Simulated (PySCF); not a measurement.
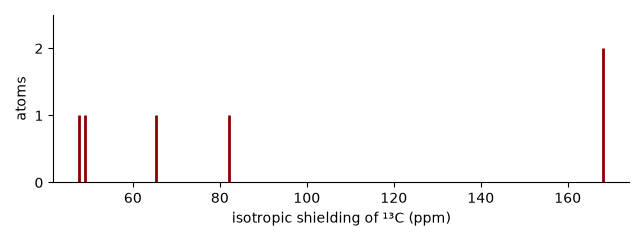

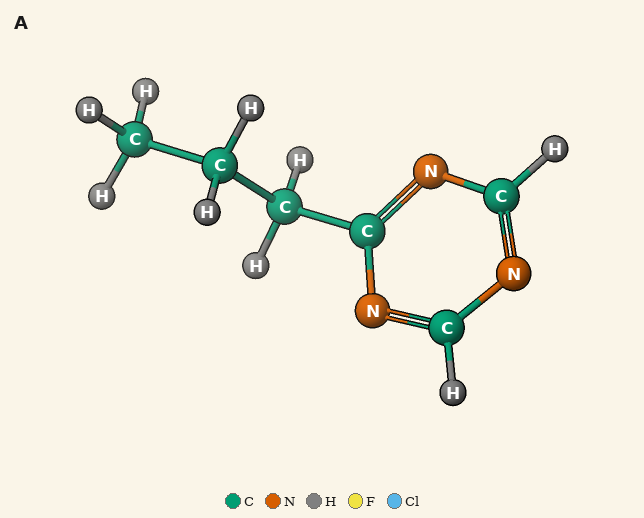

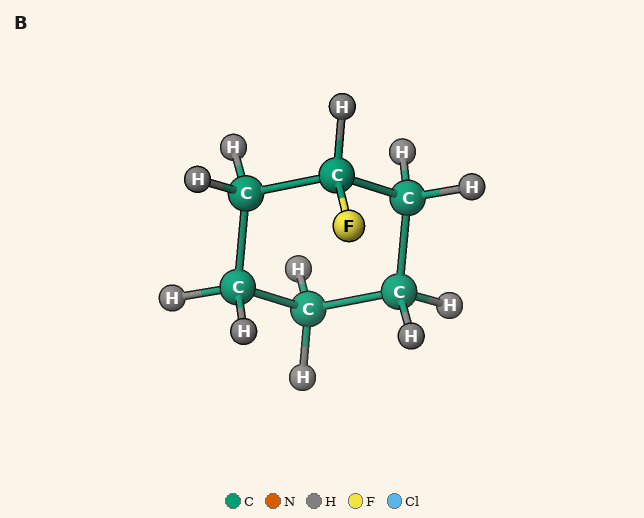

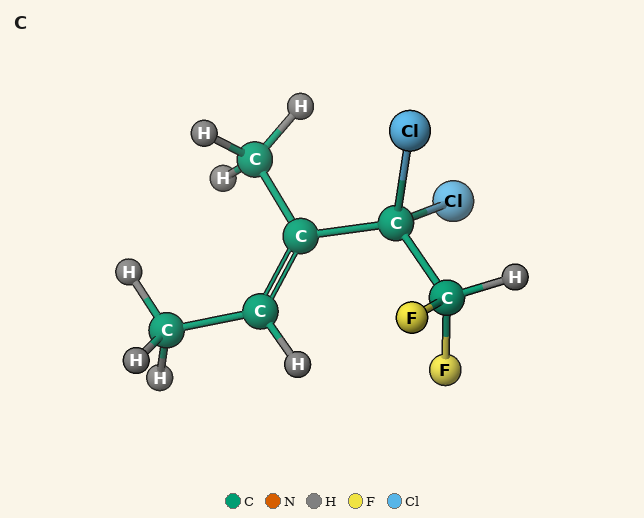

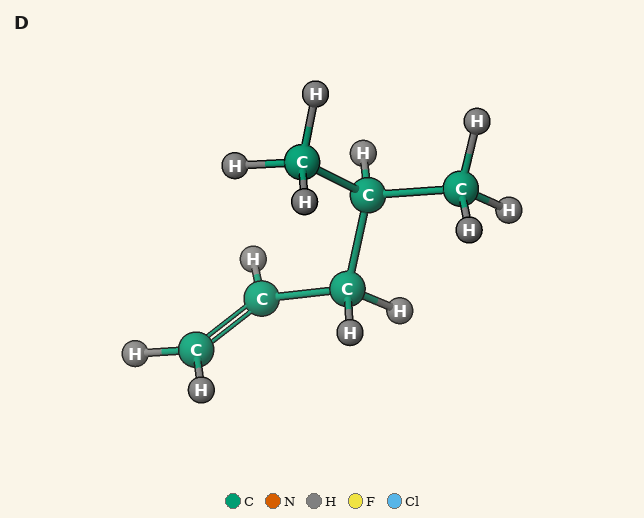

The sticks are computed shieldings of one of the molecules, for one fixed geometry (PBE0-D3(BJ)/def2-SVP) with near-equal lines merged to their mean. Low shielding means a high chemical shift. Method: GIAO PBE0/pcSseg-1 NMR shielding, non-relativistic, IEF-PCM cyclohexane (PySCF 2.14.0).

### Which molecule gives this pattern?

C, `C/C=C(\C)C(Cl)(Cl)C(F)F`. Its 6 C atoms give lines at 47.7, 49.0, 65.3, 82.2, 168.1 (2 atoms) ppm.

Timing: 4 timed runs behind this (PBE0/pcSseg-1 NMR shielding; inputs of 18 atoms) needed 31 s to 2.3 min of wall time each, on one thread (processor not recorded).
